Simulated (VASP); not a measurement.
**Workfunction calculation, with input and output: W (part 1 of 2)**

The run: workfunction calculation of W (slab, 4 atoms in the cell). Method and program: Kohn-Sham DFT of a periodic cell, PBEsol, VASP PAW PBE potentials, recommended (VASP 6.6.1).

The run did not end well.

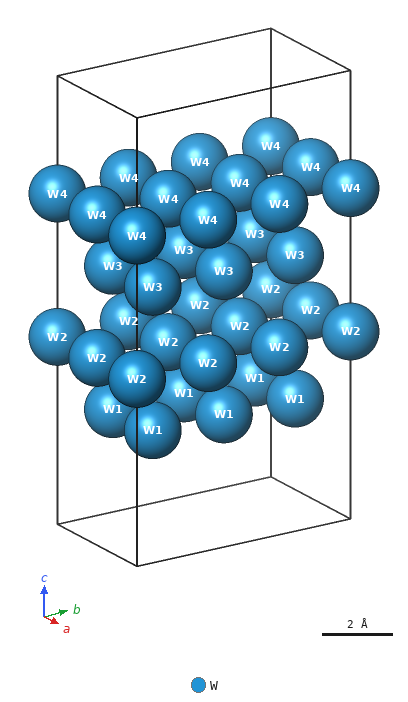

The structure (spheres-only view of the 2 × 3 repeat of the cell, with the vacuum cut short, seen slightly off an axis; atoms are numbered from 1 in the order of the input).

INCAR:
```
SYSTEM = W
ALGO     = Normal         ! electronic algorithm
DIPOL    = 0.5 0.5 0.500
EDIFF    = 1E-6           ! SCF threshold, eV
ENCUT    = 520            ! plane-wave cutoff, eV
GGA      = PS             ! functional
IDIPOL   = 3            
ISIF     = 2              ! what is computed and relaxed
ISMEAR   = 1              ! smearing method
KPAR     = 2            
LASPH    = .True.         ! aspherical terms in the spheres
LCHARG   = .True.         ! write CHGCAR
LDIPOL   = .True.       
LELF     = .True.         ! ELF
LREAL    = .False.        ! projectors in reciprocal space
LVACPOTAV= .True.       
LVHAR    = .True.       
LWAVE    = .False.        ! write WAVECAR
NELM     = 100            ! most SCF steps
PREC     = Accurate       ! precision mode
SIGMA    = 0.1            ! smearing width, eV
```

KPOINTS:
```
k-points
0
Gamma
  12 12 1
  0 0 0
```

POSCAR:
```
W                                       
1.0
    2.8322668300      0.0000000000      0.0000000000
   -0.9440889400      2.6702867300      0.0000000000
    0.0000000000      0.0000000000     28.5399368600
  W             
     4
Direct
     0.5000000000000000    0.5000000000000000    0.3889775961886415
     0.0000000000000000    0.0000000000000000    0.4616209358832370
     0.5000000000000000    0.5000000000000000    0.5383825741167620
     0.0000000000000000    0.0000000000000000    0.6110224038113585
```

Launched with:
```bash
cat potpaw_PBE.64/W_sv/POTCAR > POTCAR
mpirun -np 2 vasp_std > vasp.out
```

OSZICAR:
```
N       E                     dE             d eps       ncg     rms          rms(c)
DAV:   1     0.644012927073E+03    0.64401E+03   -0.35624E+04  3590   0.157E+03
DAV:   2    -0.286599623022E+02   -0.67267E+03   -0.66581E+03  3301   0.475E+02
DAV:   3    -0.538969453914E+02   -0.25237E+02   -0.24829E+02  3489   0.945E+01
DAV:   4    -0.548776022833E+02   -0.98066E+00   -0.95967E+00  3770   0.167E+01
DAV:   5    -0.549098103218E+02   -0.32208E-01   -0.32044E-01  3628   0.301E+00    0.379E+01
DAV:   6    -0.526483889204E+02    0.22614E+01   -0.13910E+01  3891   0.247E+01    0.155E+01
DAV:   7    -0.575817557432E+02   -0.49334E+01   -0.65187E+01  3821   0.420E+01    0.126E+01
DAV:   8    -0.515042130389E+02    0.60775E+01   -0.71443E+01  3876   0.234E+01    0.173E+00
DAV:   9    -0.515550962790E+02   -0.50883E-01   -0.18443E+00  3473   0.652E+00    0.127E+00
DAV:  10    -0.515412034971E+02    0.13893E-01   -0.13589E-01  4109   0.235E+00    0.721E-01
DAV:  11    -0.515368551546E+02    0.43483E-02   -0.26350E-02  3574   0.110E+00    0.156E-01
DAV:  12    -0.515365651511E+02    0.29000E-03   -0.65727E-03  3849   0.574E-01    0.142E-01
DAV:  13    -0.515364848349E+02    0.80316E-04   -0.91437E-04  3593   0.290E-01    0.941E-02
DAV:  14    -0.515365858786E+02   -0.10104E-03   -0.32779E-04  3883   0.113E-01    0.291E-02
DAV:  15    -0.515366354310E+02   -0.49552E-04   -0.35871E-05  3386   0.383E-02    0.137E-02
DAV:  16    -0.515367640758E+02   -0.12864E-03   -0.10175E-04  3723   0.868E-02    0.214E-02
DAV:  17    -0.515368335045E+02   -0.69429E-04   -0.13036E-05  2819   0.212E-02    0.180E-02
DAV:  18    -0.515369057572E+02   -0.72253E-04   -0.99625E-06  2978   0.231E-02    0.607E-03
DAV:  19    -0.515369435313E+02   -0.37774E-04   -0.36022E-06  2555   0.162E-02    0.289E-03
DAV:  20    -0.515369675156E+02   -0.23984E-04   -0.23272E-06  2393   0.927E-03    0.482E-03
DAV:  21    -0.515369769550E+02   -0.94394E-05   -0.71118E-07  1846   0.859E-03    0.263E-03
DAV:  22    -0.515369802573E+02   -0.33023E-05   -0.19380E-07  1578   0.352E-03    0.127E-03
DAV:  23    -0.515369827180E+02   -0.24607E-05   -0.11878E-07  1615   0.243E-03    0.274E-04
DAV:  24    -0.515369845648E+02   -0.18468E-05   -0.98301E-08  1593   0.181E-03    0.502E-04
DAV:  25    -0.515369851218E+02   -0.55697E-06   -0.37239E-08  1546   0.105E-03
   1 F= -.51536985E+02 E0= -.51536275E+02  d E =-.212920E-02
```

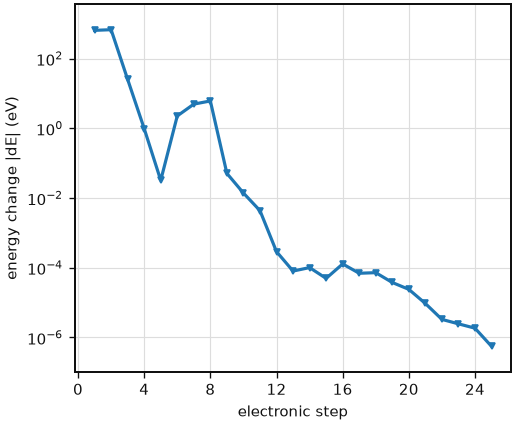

Convergence of the self-consistent field: energy change |dE| against the electronic step. It takes 25 electronic steps. The density is held fixed in the first few steps, and dE rises again when its update begins.

Parts of OUTCAR:
```
SYSTEM = W
   EDIFF = 1E-6
   ENCUT = 520
   GGA = PS
   ISIF = 2
   ISMEAR = 1
   LASPH = .True.
   LREAL = .False.
   NELM = 100
   PREC = Accurate

 ion  position               nearest neighbor table
   1  0.500  0.500  0.389-   2 2.64   2 2.64   2 3.11   2 3.11
   2  0.000  0.000  0.462-   1 2.64   1 2.64   3 2.73   3 2.73   1 3.11   1 3.11   3 3.19   3 3.19

   3  0.500  0.500  0.538-   4 2.64   4 2.64   2 2.73   2 2.73   4 3.11   4 3.11   2 3.19   2 3.19

   4  0.000  0.000  0.611-   3 2.64   3 2.64   3 3.11   3 3.11

  LATTYP: Found a base centered orthorhombic cell.
 ALAT       =     3.2704199982
 B/A-ratio  =     1.4142135687
 C/A-ratio  =     8.7266885830

  Lattice vectors:

 A1 = (   2.8322668300,   0.0000000000,   0.0000000000)
 A2 = (  -0.9440889400,   2.6702867300,   0.0000000000)
 A3 = (   0.0000000000,   0.0000000000,  28.5399368600)

Analysis of symmetry for initial positions (statically):
=====================================================================
 Subroutine PRICEL returns:
 Original cell was already a primitive cell.

 Routine SETGRP: Setting up the symmetry group for a
 base centered orthorhombic supercell.

 Subroutine GETGRP returns: Found  8 space group operations
 (whereof  4 operations were pure point group operations)
 out of a pool of  8 trial point group operations.

The static configuration has the point symmetry C_2v.
 The point group associated with its full space group is D_2h.

Analysis of symmetry for dynamics (positions and initial velocities):
=====================================================================
 Subroutine PRICEL returns:
 Original cell was already a primitive cell.

 Routine SETGRP: Setting up the symmetry group for a
 base centered orthorhombic supercell.

 Subroutine GETGRP returns: Found  8 space group operations
 (whereof  4 operations were pure point group operations)
 out of a pool of  8 trial point group operations.

The dynamic configuration has the point symmetry C_2v.
 The point group associated with its full space group is D_2h.

 Subroutine INISYM returns: Found  8 space group operations
 (whereof  4 operations are pure point group operations),
 and found     1 'primitive' translations

----------------------------------------------------------------------------------------

                                     Primitive cell

  volume of cell :     215.8465

  direct lattice vectors                    reciprocal lattice vectors
     2.832266830  0.000000000  0.000000000     0.353074078  0.124830539  0.000000000
    -0.944088940  2.670286730  0.000000000     0.000000000  0.374491619  0.000000000
     0.000000000  0.000000000 28.539936860     0.000000000  0.000000000  0.035038620

  length of vectors
     2.832266830  2.832266786 28.539936860     0.374491613  0.374491619  0.035038620

  position of ions in fractional coordinates (direct lattice)
     0.500000000  0.500000000  0.388977596
     0.000000000  0.000000000  0.461620936
     0.500000000  0.500000000  0.538382574
     0.000000000  0.000000000  0.611022404

  ion indices of the primitive-cell ions
   primitive index   ion index
                 1           1
                 2           2
                 3           3
                 4           4

----------------------------------------------------------------------------------------

 KPOINTS: k-points

Automatic generation of k-mesh.
 Grid dimensions read from file:
 generate k-points for:   12   12    1

 Generating k-lattice:

  Cartesian coordinates                     Fractional coordinates (reciprocal lattice)
     0.029422840  0.010402545  0.000000000     0.083333333  0.000000000  0.000000000
     0.000000000  0.031207635  0.000000000     0.000000000  0.083333333  0.000000000
     0.000000000  0.000000000  0.035038620     0.000000000  0.000000000  1.000000000

  Length of vectors
     0.031207634  0.031207635  0.035038620

  Shift w.r.t. Gamma in fractional coordinates (k-lattice)
     0.000000000  0.000000000  0.000000000

 Subroutine IBZKPT returns following result:
 ===========================================

 Found     43 irreducible k-points:

 Following reciprocal coordinates:
            Coordinates               Weight
  0.000000  0.000000  0.000000      1.000000
  0.083333  0.000000  0.000000      4.000000
  0.166667 -0.000000  0.000000      4.000000
  0.250000 -0.000000  0.000000      4.000000
  0.333333 -0.000000  0.000000      4.000000
  0.416667  0.000000  0.000000      4.000000
  0.500000 -0.000000  0.000000      2.000000
  0.083333  0.083333  0.000000      2.000000
  0.166667  0.083333  0.000000      4.000000
  0.250000  0.083333  0.000000      4.000000
  0.333333  0.083333  0.000000      4.000000
  0.416667  0.083333  0.000000      4.000000
  0.500000  0.083333  0.000000      4.000000
 -0.416667  0.083333  0.000000      4.000000
 -0.333333  0.083333  0.000000      4.000000
 -0.250000  0.083333  0.000000      4.000000
 -0.166667  0.083333  0.000000      4.000000
 -0.083333  0.083333  0.000000      2.000000
  0.166667  0.166667  0.000000      2.000000
  0.250000  0.166667  0.000000      4.000000
  0.333333  0.166667  0.000000      4.000000
  0.416667  0.166667  0.000000      4.000000
  0.500000  0.166667  0.000000      4.000000
 -0.416667  0.166667  0.000000      4.000000
 [... further k-points ...]
   k-points           NKPTS =     43   k-points in BZ     NKDIM =     43   number of bands    NBANDS=     33
   number of dos      NEDOS =    301   number of ions     NIONS =      4
   total plane-waves  NPLWV = 124416
   dimension x,y,z NGX =    24 NGY =   24 NGZ =  216
   dimension x,y,z NGXF=    48 NGYF=   48 NGZF=  432
   ions per type =               4
   NGX,Y,Z   is equivalent  to a cutoff of  14.09, 14.09, 12.58 a.u.
   NGXF,Y,Z  is equivalent  to a cutoff of  28.17, 28.17, 25.16 a.u.
 SYSTEM =  W
   PREC   = accura    normal or accurate (medium, high low for compatibility)
   ISTART =      0    job   : 0-new  1-cont  2-samecut
   ICHARG =      2    charge: 1-file 2-atom 10-const
   ISPIN  =      1    spin polarized calculation?
   LNONCOLLINEAR =      F non collinear calculations
   LSORBIT =      F    spin-orbit coupling
   LASPH  =      T    aspherical Exc in radial PAW
   ENCUT  =  520.0 eV  38.22 Ry    6.18 a.u.   5.27  5.27 53.07*2*pi/ulx,y,z
   NELM   =    100;   NELMIN=  2; NELMDL= -5     # of ELM steps
   EDIFF  = 0.1E-05   stopping-criterion for ELM
   LREAL  =      F    real-space projection
   EDIFFG = 0.1E-04   stopping-criterion for IOM
   NSW    =      0    number of steps for IOM
   IBRION =     -1    ionic relax: 0-MD 1-quasi-New 2-CG
   NFREE  =      0    steps in history (QN), initial steepest desc. (CG)
   ISIF   =      2    stress and relaxation
   ISYM   =      2    0-nonsym 1-usesym 2-fastsym
   POTIM  = 0.5000    time-step for ionic-motion
   TEBEG  =    0.0;   TEEND  =   0.0 temperature during run
   PSTRESS=    0.0 pullay stress
   NELECT =      56.0000    total number of electrons
   NUPDOWN=      -1.0000    fix difference up-down
   EMIN   =  10.00;   EMAX   =-10.00  energy-range for DOS
   EFERMI =   0.00;   METHOD = LEGACY
   ISMEAR =     1;   SIGMA  =   0.10  broadening in eV -4-tet -1-fermi 0-gaus
   EFERMI_NEDOS =   21; number of points for ismear=-14 and -15
   IALGO  =     38    algorithm
   IMIX   =      4    mixing-type and parameters
     AMIX     =   0.40;   BMIX     =  1.00
     AMIX_MAG =   1.60;   BMIX_MAG =  1.00
  volume/ion in A,a.u.               =      53.96       364.15
  Fermi-wavevector in a.u.,A,eV,Ry     =   1.044133  1.973125 14.833258  1.090214
  Thomas-Fermi vector in A             =   2.178872
   LORBIT       =      0    0 simple, 1 ext, 2 COOP (PROOUT), +10 PAW based schemes
   GGA     = PS    functional components
   LHFCALC =     F    Hartree Fock is set to
```

Time and hardware: the VASP run behind this lasted 2.5 min of wall time on 2 MPI ranks of Intel Xeon Platinum 8559C (Emerald Rapids). The host was shared, so the time is rough.
